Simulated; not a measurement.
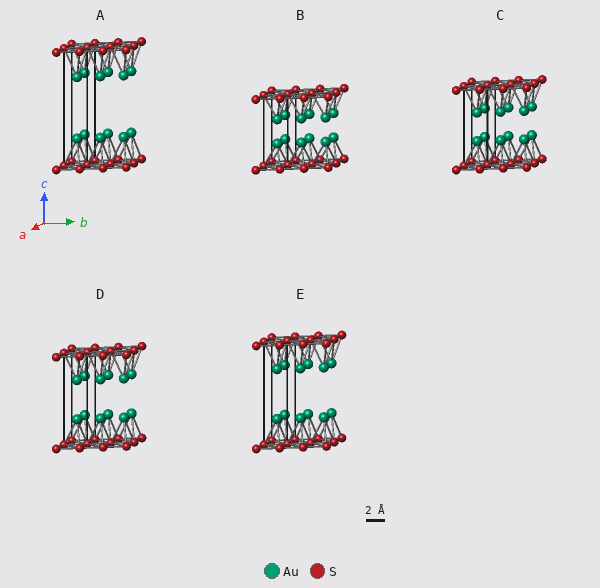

5 geometries from one relaxation of a crystal of Au$_{2}$S (built on the Te2Mo-187 type type), in shuffled order. A ball-and-stick model of the cell of the calculation, repeated 2 × 3 × 1 with one cell outlined, seen slightly off an axis.

Level of theory: DFT, r2SCAN+rVV10, plane waves, PAW. Settings: plane-wave cutoff 500 eV; k-point mesh 12 × 12 × 2; occupations fermi dirac; smearing width 0.03 eV; no spin polarisation; cell and atoms relaxed; force threshold 0.01 eV/Å; at most 120 steps.

### Put them in the order of the run, from the start to the converged end.

A, E, D, C, B. They are steps 0, 5, 7, 10, 18, at +204 meV per atom, +190 meV per atom, +164 meV per atom, +84.5 meV per atom relative to the last. The largest moves relative to the cell, 0.73 Å, are those of Au atoms. S stays in place. The volume changes by −35.1 %, with a = b 2.666 → 2.768 Å (+3.8 %), c 13.429 → 8.090 Å (−39.8 %). Among the contacts that change: Au–S 3.545 → 3.101 Å, S–S 2.666 → 2.768 Å, Au–Au 2.666 → 2.768 Å. The space group stays P-6m2 (No. 187). Over 14 accepted moves (18 points after the start) the energy falls by 204 meV per atom. Largest force component: 0.063 eV/Å at the start, under 0.0001 eV/Å at the end. Pressure: 0.80 GPa at the start and 0.00 GPa at the end. The line search rejected the trial steps at points 1, 12 of the run. The SCF was repeated twice at an unchanged geometry on a basis and grid sized afresh for the cell, which shifted the energy by 0.6 meV per atom at most.

Cost: the r2SCAN+rVV10 relaxation behind this (3 atoms in its input) took 97 s of wall time on 2 threads of AMD EPYC 9R45 (Zen 5), with a peak memory of 0.74 GiB. Launch command: `dft run input.yaml --threads 2 --pin off --max-ram 2211MiB --backend cpu --events-out ev --progress --plain --runs-dir out`. The host was shared, so the time is rough. The program was a development build.
